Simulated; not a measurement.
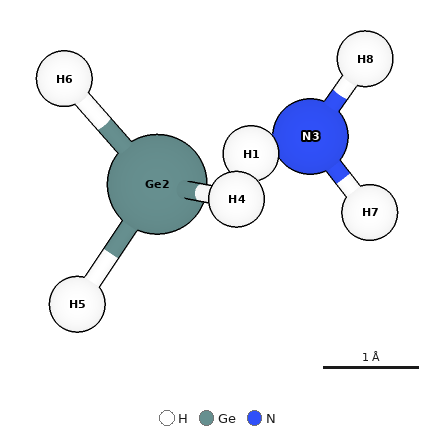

*The starting structure (ball-and-stick view, seen at a tilt; atoms are numbered from 1 in the order of the input). Sticks mark near contacts.*

**GeNH₆: geometry relaxation**

System: GeNH₆, multiplicity 2.
Method: UKS PBE0/def2-SVP.

The input holds or restrains some coordinates. It belongs to a series of runs on one base structure; here: pulled along the bonds that form and break, towards end B. Figures and captions count atoms from 1; the log counts them from 0 in places.

## The program's output
```
The last accepted step is kept in [file] (removed where the run ends without a failure and the disk answers)
Engine: dft, x86_64-unknown-linux-gnu
Functional definition: PBE0
  parameter a = 0.25
  parameter kappa = 0.804
  parameter beta = 0.06672455060314922
  exchange = (1 - a)*pbe_x(kappa = kappa, mu = beta*pi^2/3) + a*exact_x
  correlation = pbe_c(beta = beta)
835 factors; integrals over basis functions are off by at most 6.1e-4 eV
mean field evaluation 1: about -58081.0834 eV, gradient 3.4e1 eV
mean field evaluation 2: about -58063.1697 eV, gradient 6.3e1 eV
mean field evaluation 4: about -58085.9768 eV, gradient 2.1e0 eV
mean field evaluation 8: about -58086.0244 eV, gradient 1.1e-1 eV
mean field evaluation 16: about -58086.0246 eV, gradient 1.6e-4 eV
mean field -58086.02463129 eV, -2134.6220330783 hartree, gradient 2.8e-5 eV, S^2 0.760606; 0 other end points of the search recorded, 0 dependent functions left out
the calculation of the forces begins
reference -58086.02465879 eV, -2134.6220340890 hartree; 23, 22 occupied and 53, 54 virtual orbitals, 835 factors
relax step   1: F+E_penalty+E_count = -58086.02463129 eV  Δ(F+E_penalty+E_count) = +0.000e0 eV  max|allowed force component| = 3.126e0 eV/Å  E_restraint = 11.51866121 eV  max|allowed force component, restraints' pulls added| = 3.647e1 eV/Å  Δτ_max = 0.0000 Å  (30 SCF iters, accepted)
  distance H 0 - N 2 = 1.3333 Å
  distance Ge 1 - H 0 = 1.9916 Å
these checks for a lower state are left out or cut short: starts, cluster_reference, orbital_swaps, neighbouring_geometries, increment
835 factors; integrals over basis functions are off by at most 7.6e-4 eV
mean field -58086.72690647 eV, -2134.6478412152 hartree, gradient 2.0e-5 eV, S^2 0.752751; 0 other end points of the search recorded, 0 dependent functions left out
[... from here on the field's lines of each further geometry are left out, up to the last ...]
relax step   2: F+E_penalty+E_count = -58086.72690647 eV  Δ(F+E_penalty+E_count) = -7.023e-1 eV  max|allowed force component| = 2.657e0 eV/Å  E_restraint = 3.46033105 eV  max|allowed force component, restraints' pulls added| = 1.969e1 eV/Å  Δτ_max = 0.1948 Å  (35 SCF iters, accepted)
relax step   3: F+E_penalty+E_count = -58086.74963702 eV  Δ(F+E_penalty+E_count) = -2.273e-2 eV  max|allowed force component| = 4.406e0 eV/Å  E_restraint = 0.25046925 eV  max|allowed force component, restraints' pulls added| = 6.095e0 eV/Å  Δτ_max = 0.1952 Å  (29 SCF iters, accepted)
relax step   4: F+E_penalty+E_count = -58087.00155040 eV  Δ(F+E_penalty+E_count) = -2.519e-1 eV  max|allowed force component| = 1.153e0 eV/Å  E_restraint = 0.01811769 eV  max|allowed force component, restraints' pulls added| = 2.046e0 eV/Å  Δτ_max = 0.1917 Å  (29 SCF iters, accepted)
relax step   5: F+E_penalty+E_count = -58087.02126053 eV  Δ(F+E_penalty+E_count) = -1.971e-2 eV  max|allowed force component| = 4.523e-1 eV/Å  E_restraint = 0.00003548 eV  max|allowed force component, restraints' pulls added| = 4.619e-1 eV/Å  Δτ_max = 0.1127 Å  (29 SCF iters, accepted)
relax step   6: F+E_penalty+E_count = -58087.04240365 eV  Δ(F+E_penalty+E_count) = -2.114e-2 eV  max|allowed force component| = 6.929e-2 eV/Å  E_restraint = 0.00007443 eV  max|allowed force component, restraints' pulls added| = 4.827e-2 eV/Å  Δτ_max = 0.1101 Å  (29 SCF iters, accepted)
relax step   7: F+E_penalty+E_count = -58087.02126282 eV  Δ(F+E_penalty+E_count) = +2.114e-2 eV  max|allowed force component| = 1.229e0 eV/Å  E_restraint = 0.03335939 eV  max|allowed force component, restraints' pulls added| = 1.997e0 eV/Å  Δτ_max = 0.1992 Å  (30 SCF iters, rejected (line search))
relax step   8: F+E_penalty+E_count = -58087.04754735 eV  Δ(F+E_penalty+E_count) = -5.144e-3 eV  max|allowed force component| = 3.117e-1 eV/Å  E_restraint = 0.00116325 eV  max|allowed force component, restraints' pulls added| = 5.667e-1 eV/Å  Δτ_max = 0.0971 Å  (28 SCF iters, accepted)
relax step   9: F+E_penalty+E_count = -58087.05474435 eV  Δ(F+E_penalty+E_count) = -7.197e-3 eV  max|allowed force component| = 3.786e-1 eV/Å  E_restraint = 0.00170839 eV  max|allowed force component, restraints' pulls added| = 6.145e-1 eV/Å  Δτ_max = 0.0971 Å  (28 SCF iters, accepted)
the calculation of the forces begins
reference -58087.06316349 eV, -2134.6601984327 hartree; 23, 22 occupied and 53, 54 virtual orbitals, 835 factors
relax step  10: F+E_penalty+E_count = -58087.06313640 eV  Δ(F+E_penalty+E_count) = -8.392e-3 eV  max|allowed force component| = 6.243e-2 eV/Å  E_restraint = 0.00010120 eV  max|allowed force component, restraints' pulls added| = 2.446e-2 eV/Å  Δτ_max = 0.0945 Å  (28 SCF iters, accepted)
  distance H 0 - N 2 = 1.0209 Å
  distance Ge 1 - H 0 = 2.8124 Å
835 factors; integrals over basis functions are off by at most 8.1e-4 eV
mean field evaluation 96: about -58087.0631 eV, gradient 4.8e-3 eV
```

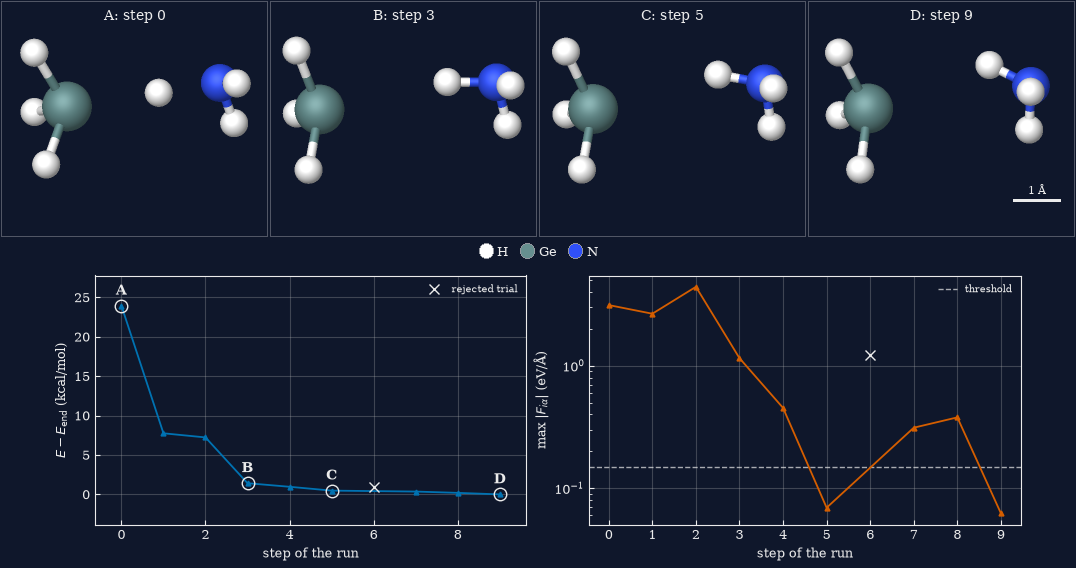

*Frames of the restrained relaxation (ball-and-stick view, seen at a tilt) above the curves, on which the letters mark them (the first geometry is step 0 here and step 1 in the log).*

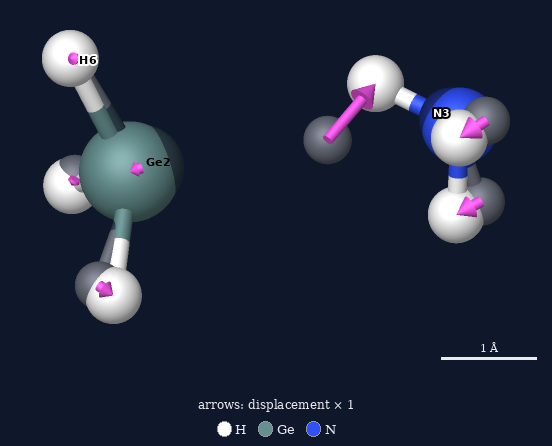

*Start (faint) and end (solid) with the displacements as pink arrows, at true length (ball-and-stick view, seen at a tilt). The two geometries are laid on each other by the best rigid fit.*

H1 moves most after the best rigid fit: 0.86 Å. Largest moves by element: H 0.86 Å, Ge 0.13 Å, N 0.12 Å. Distances before and after: H1–N3 1.333 → 1.021 Å, Ge2–H4 1.524 → 1.541 Å. New bonds form: H1–N3 (1.33 → 1.02 Å). Among the angles that change: H4–Ge2–H5 104.3° → 110.8°, H5–Ge2–H6 105.1° → 110.9°. After 9 geometry steps the energy has fallen by 23.9 kcal/mol. The largest force component goes from 3.1 to 0.062 eV/Å. The line search rejected the trial step at point 6 (counted from 0) and went back. (Atoms are counted from 1 in the order of the input.)

```
mean field -58087.06313640 eV, -2134.6601974371 hartree, gradient 2.6e-5 eV, S^2 0.752195; 1 other end points of the search recorded, 0 dependent functions left out
the calculation of the forces begins
reference -58087.06316349 eV, -2134.6601984327 hartree; 23, 22 occupied and 53, 54 virtual orbitals, 835 factors
Total energy: -58087.06316349 eV, -2134.6601984327 hartree
Atom 0 at    -1.234572     0.085931    -0.795021 Å, force    -0.062427     0.005406    -0.031673 eV/Å
Atom 1 at     1.456897    -0.025625     0.013315 Å, force     0.045791    -0.005710     0.018298 eV/Å
Atom 2 at    -2.064740     0.045991    -0.202229 Å, force    -0.022731     0.002027    -0.005889 eV/Å
Atom 3 at     1.789623    -0.216412     1.506067 Å, force    -0.015299    -0.000618     0.012481 eV/Å
Atom 4 at     1.996830     1.323828    -0.499556 Å, force     0.006636     0.018874    -0.003842 eV/Å
Atom 5 at     2.010985    -1.194643    -0.824648 Å, force     0.008796    -0.015686    -0.008652 eV/Å
Atom 6 at    -1.964886     0.801738     0.474058 Å, force     0.020283     0.012097     0.009173 eV/Å
Atom 7 at    -1.990137    -0.820909     0.328113 Å, force     0.018951    -0.016389     0.010103 eV/Å
Dipole moment:     0.199317    -0.019686     0.182434 e Å
```

## Trajectory as extended XYZ (Å, eV, eV/Å), 10 frames, from step=1 to step=10
```
8
Properties=species:S:1:pos:R:3:forces:R:3 step=1 energy=-58086.02463
H    -0.6572    0.0032   -0.1627   -2.6406   0.1459  -0.2983
Ge    1.3289   -0.0206   -0.0167   -0.0051  -0.0026   0.1454
N    -1.9823    0.0624   -0.2976    3.1261  -0.0526  -0.5923
H     1.9175   -0.1950    1.3778   -0.1730  -0.0685   0.5362
H     1.9599    1.2607   -0.5328   -0.1230   0.5476  -0.2512
H     1.9638   -1.1301   -0.8344   -0.1116  -0.4847  -0.3912
H    -2.2386    0.8207    0.3278   -0.0311   0.1735   0.4523
H    -2.2920   -0.8014    0.1387   -0.0417  -0.2586   0.3991
8
Properties=species:S:1:pos:R:3:forces:R:3 step=2 energy=-58086.72691
H    -0.8514    0.0066   -0.1777   -2.6572   0.1600  -0.3440
Ge    1.4822   -0.0223   -0.0049   -0.6100   0.0318  -0.0779
N    -1.9634    0.0618   -0.2998    2.5234  -0.1360   0.1626
H     1.9234   -0.1974    1.3964    0.2697  -0.1481   1.1689
H     1.9659    1.2764   -0.5393    0.2452   0.9556  -0.4024
H     1.9700   -1.1440   -0.8448    0.2620  -0.8489  -0.6442
H    -2.2366    0.8203    0.3296   -0.0066  -0.0909   0.0591
H    -2.2901   -0.8015    0.1406   -0.0264   0.0764   0.0780
8
Properties=species:S:1:pos:R:3:forces:R:3 step=3 energy=-58086.74964
H    -1.0448    0.0133   -0.2038    4.4064  -0.1547   0.1086
Ge    1.6518   -0.0238    0.0047   -0.7806   0.0336  -0.1297
N    -1.9841    0.0599   -0.2949   -3.8534   0.2185  -0.5294
H     1.9478   -0.2046    1.4523    0.3244  -0.1034   0.8069
H     1.9876    1.3206   -0.5571    0.2908   0.6130  -0.2453
H     1.9923   -1.1835   -0.8737    0.3005  -0.5492  -0.4004
H    -2.2477    0.8119    0.3294   -0.3135   0.2139   0.2107
H    -2.3029   -0.7940    0.1431   -0.3746  -0.2717   0.1785
8
Properties=species:S:1:pos:R:3:forces:R:3 step=4 energy=-58087.00155
H    -1.1036    0.0312   -0.3853   -1.1527   0.0492   0.0428
Ge    1.6872   -0.0259    0.0196   -0.2783   0.0009  -0.0022
N    -2.1522    0.0623   -0.2930    1.0575  -0.0690   0.1573
H     2.0757   -0.2102    1.4898    0.0986  -0.0103   0.0793
H     2.0991    1.3355   -0.5488    0.1030   0.0735  -0.0221
H     2.1057   -1.2010   -0.8691    0.1054  -0.0673  -0.0407
H    -2.3248    0.8136    0.3848    0.0287  -0.1966  -0.1320
H    -2.3872   -0.8056    0.2021    0.0379   0.2195  -0.0824
8
Properties=species:S:1:pos:R:3:forces:R:3 step=5 energy=-58087.02126
H    -1.1674    0.0416   -0.4777    0.0160   0.0119  -0.0963
Ge    1.5974   -0.0260    0.0180    0.4523  -0.0025   0.0036
N    -2.1693    0.0599   -0.2791   -0.0314  -0.0078   0.1053
H     2.0866   -0.2091    1.4754   -0.1431   0.0022  -0.0166
H     2.1436    1.3164   -0.5299   -0.1404  -0.0307   0.0120
H     2.1529   -1.1855   -0.8470   -0.1404   0.0275   0.0196
H    -2.2900    0.8058    0.4071   -0.0064   0.0058  -0.0167
H    -2.3538   -0.8033    0.2332   -0.0066  -0.0064  -0.0110
8
Properties=species:S:1:pos:R:3:forces:R:3 step=6 energy=-58087.04240
H    -1.1609    0.0642   -0.5662    0.0066   0.0022  -0.0693
Ge    1.5888   -0.0268    0.0155    0.0444  -0.0036   0.0206
N    -2.1348    0.0547   -0.2600   -0.0646  -0.0040   0.0477
H     1.9856   -0.2128    1.4933   -0.0171   0.0010  -0.0021
H     2.0871    1.3264   -0.5283   -0.0007   0.0036   0.0007
H     2.0962   -1.1980   -0.8483    0.0004  -0.0037  -0.0013
H    -2.2129    0.8036    0.4278    0.0120   0.0109   0.0049
H    -2.2492   -0.8114    0.2663    0.0189  -0.0064  -0.0013
8
Properties=species:S:1:pos:R:3:forces:R:3 step=7 energy=-58087.02126 accepted=F
H    -1.1944    0.0998   -0.7593   -1.2286  -0.1129   0.7942
Ge    1.5311   -0.0290    0.0224   -0.0925  -0.0069   0.0491
N    -2.1081    0.0475   -0.2289    1.0183  -0.1535  -0.1077
H     1.8722   -0.2175    1.5158    0.0172   0.0095  -0.0667
H     2.0214    1.3298   -0.5134    0.0463  -0.0182   0.0126
H     2.0314   -1.2065   -0.8361    0.0474   0.0152   0.0159
H    -2.0758    0.7984    0.4716    0.0828  -0.1479  -0.2840
H    -2.0778   -0.8227    0.3281    0.1092   0.4146  -0.4134
8
Properties=species:S:1:pos:R:3:forces:R:3 step=8 energy=-58087.04755
H    -1.1698    0.0808   -0.6493   -0.3117  -0.0247   0.0970
Ge    1.5589   -0.0273    0.0112   -0.0540  -0.0059   0.0421
N    -2.1147    0.0495   -0.2435    0.1956  -0.0805   0.0545
H     1.9072   -0.2164    1.5005    0.0080   0.0031  -0.0189
H     2.0562    1.3292   -0.5205    0.0353   0.0072  -0.0022
H     2.0660   -1.2021   -0.8448    0.0368  -0.0059  -0.0045
H    -2.1452    0.8025    0.4456    0.0334  -0.0192  -0.0508
H    -2.1586   -0.8164    0.3010    0.0566   0.1259  -0.1171
8
Properties=species:S:1:pos:R:3:forces:R:3 step=9 energy=-58087.05474
H    -1.2037    0.0903   -0.7396   -0.3786  -0.0347   0.1894
Ge    1.5022   -0.0275    0.0141    0.0519  -0.0027   0.0104
N    -2.0955    0.0461   -0.2249    0.2695  -0.0777   0.0583
H     1.8514   -0.2176    1.5045   -0.0178   0.0027  -0.0165
H     2.0290    1.3255   -0.5087   -0.0024  -0.0165   0.0092
H     2.0399   -1.1992   -0.8340   -0.0011   0.0150   0.0133
H    -2.0588    0.8003    0.4639    0.0328  -0.0244  -0.0981
H    -2.0645   -0.8180    0.3248    0.0458   0.1382  -0.1661
8
Properties=species:S:1:pos:R:3:forces:R:3 step=10 energy=-58087.06314
H    -1.2346    0.0859   -0.7950   -0.0624   0.0054  -0.0317
Ge    1.4569   -0.0256    0.0133    0.0458  -0.0057   0.0183
N    -2.0647    0.0460   -0.2022   -0.0227   0.0020  -0.0059
H     1.7896   -0.2164    1.5061   -0.0153  -0.0006   0.0125
H     1.9968    1.3238   -0.4996    0.0066   0.0189  -0.0038
H     2.0110   -1.1946   -0.8246    0.0088  -0.0157  -0.0087
H    -1.9649    0.8017    0.4741    0.0203   0.0121   0.0092
H    -1.9901   -0.8209    0.3281    0.0190  -0.0164   0.0101
```

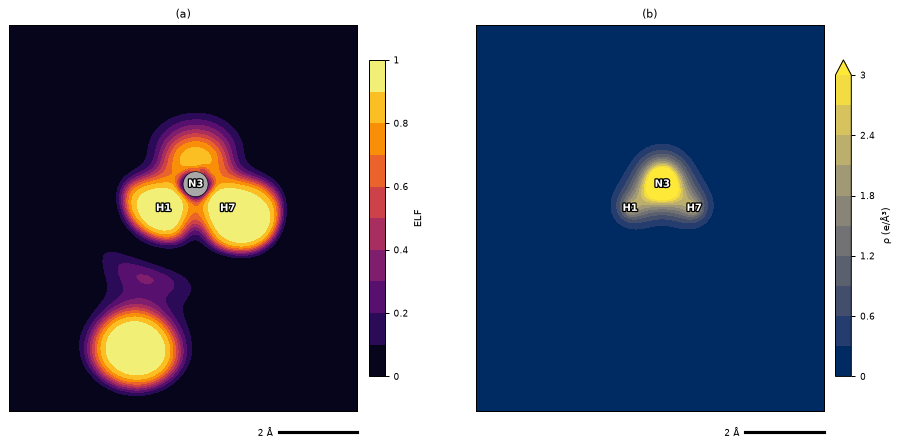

*(a) electron localisation function; (b) electron density on the plane of atoms H1, N3 and H7. Grey discs, where drawn, cover atomic cores.*

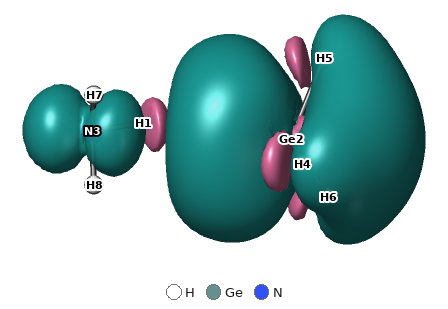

*Isosurfaces of the spin density at +0.004 (teal) and −0.004 e/Å³ (pink), seen at a tilt.*

The unpaired spin (1 electron) lies mostly on Ge2 (about 0.8), in electrons by Hirshfeld's partition.

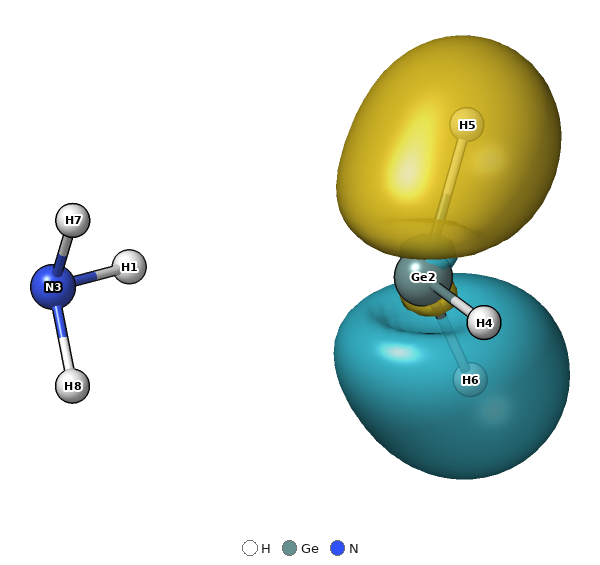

*One frontier orbital at ±0.15 Å⁻³ᐟ² (yellow and cyan are the two phases), seen at a tilt.*

The HOMO−1 (β), at −9.68 eV. By Hirshfeld shares it lies mainly on Ge2 (45 %), H6 (30 %) and H5 (25 %).

This output came from the following input.

## Input
```yaml
crystal:
  periodic: [false, false, false]
  atoms:
    - { symbol: H, position_ang: [-0.6572, 0.0032, -0.1627] }
    - { symbol: Ge, position_ang: [1.3289, -0.0206, -0.0167] }
    - { symbol: "N", position_ang: [-1.9823, 0.0624, -0.2976] }
    - { symbol: H, position_ang: [1.9175, -0.195, 1.3778] }
    - { symbol: H, position_ang: [1.9599, 1.2607, -0.5328] }
    - { symbol: H, position_ang: [1.9638, -1.1301, -0.8344] }
    - { symbol: H, position_ang: [-2.2386, 0.8207, 0.3278] }
    - { symbol: H, position_ang: [-2.292, -0.8014, 0.1387] }
magnetization:
  spin_polarized: true
  initial_magnetization: 1
basis:
  gaussian: { orbitals: def2-SVP }
hamiltonian:
  xc: pbe0
relax:
  f_tol: 0.15
  max_steps: 25
  restrain:
    - { distance: [0, 2], at: 1.02, k: 30.0 }
    - { distance: [1, 0], at: 2.81, k: 30.0 }
output:
  orbitals: {}
```

Run as:
```bash
dft run input.yaml --threads 2 --pin off --max-ram 3072MiB --backend cpu --events-out ev --progress --plain --runs-dir out
```

## Results in brief

| quantity | value |
| --- | --- |
| outcome | converged under the restraints of the input |
| total energy | −58087.0632 eV |
| mean-field energy | −58087.0632 eV |
| ⟨S²⟩ | 0.752 |
| largest force (length of the vector) at the end, held atoms and coordinates included | 0.070 eV/Å |
| hardware | 2 threads of AMD EPYC (Zen 5), 16 GiB of memory available, shared host |
| wall time | 7.8 s (CPU time 15 s) |
| peak memory | 0.21 GiB |
